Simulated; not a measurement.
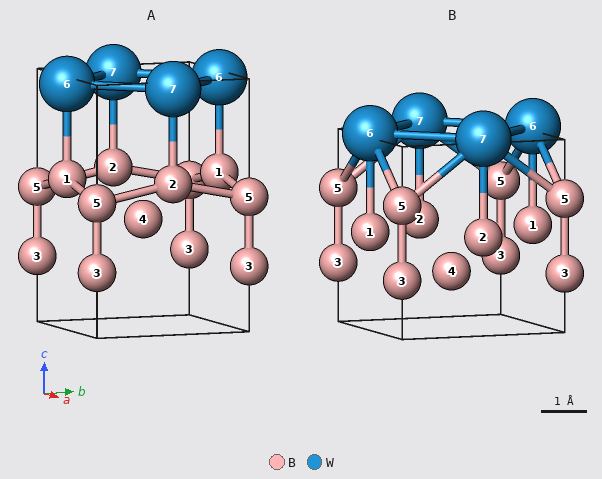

Two geometries of solid B5W2 (a generated structure, set up in P4mm) (coarse preliminary run), drawn at one scale. One is the start of a relaxation, the other its converged end. The picture is a ball-and-stick view of the cell of the calculation, seen slightly off an axis.

Computed with an electronic-structure code, DFT PBE, scalar-relativistic, plane waves, PAW. Set-up: plane-wave cutoff 420 eV; k-point mesh 6 × 6 × 4; occupations gaussian; smearing width 0.1 eV; no spin polarisation; cell and atoms relaxed; force threshold 0.04 eV/Å; at most 70 steps.

> Which geometry has the lower energy?

Structure B is the relaxed one. The energy falls by 4.998 eV per cell of the calculation in 11 accepted moves (13 points after the start). The largest force component goes from 4 to 0.02 eV/Å. Pressure: −7.68 GPa at the start and 0.01 GPa at the end. The line search rejected the trial step at point 9 of the run. At 1 point the geometry stayed and the basis and grid were re-selected for the new cell (energy shift of 5.1 meV per cell of the calculation at most each time). The largest move relative to the cell is that of B5, 0.71 Å along +c. By element the largest moves are B 0.71 Å, W 0.22 Å. Cell: a = b 3.711 → 3.966 Å (+6.9 %), c 5.777 → 4.405 Å (−23.8 %). Volume −12.9 %. Among the contacts that change: B1–W6 3.609 → 2.152 Å, B4–W6 3.206 → 2.305 Å, B5–W6 3.143 → 2.457 Å, B1–B3 2.693 → 2.180 Å. New bonds form: B1–W6 (3.61 → 2.15 Å), B2–W7 (3.61 → 2.15 Å), B4–W6 (3.21 → 2.30 Å), B4–W7 (3.21 → 2.30 Å). Among the angles between lasting bonds that change: W6–B3–W6 96.5° → 115.7°, W6–B3–W7 63.7° → 73.5°, B5–B3–W6 131.8° → 122.2°. The space group stays P4mm (No. 99). The run took 91 s on 1 thread of Arm Neoverse V2 (shared host), peak memory 0.33 GiB.
